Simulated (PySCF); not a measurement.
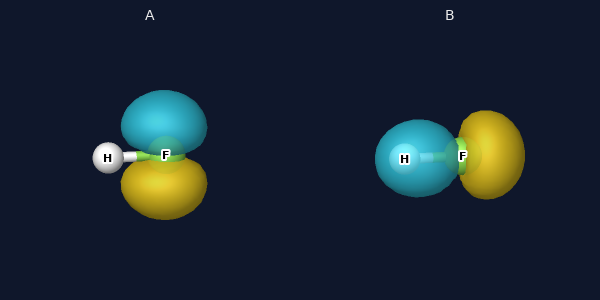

The picture shows: HF. Two frontier orbitals, each drawn at the value that holds 80 % of its norm (yellow and cyan are the two phases), in no order; of a degenerate pair one member is drawn.

These are results of PBE0/def2-TZVPP, non-relativistic Hamiltonian with scalar-relativistic core potentials where named, at a bond length of 0.918 Å in PySCF, not measurements.

Question: Label each orbital by symmetry, say whether it is occupied, and order them by energy.

Answer: Orbital B: σ, occupied, −15.37 eV; mainly on F (80 %).
Orbital A: π, occupied, −11.66 eV; mainly on F (100 %).
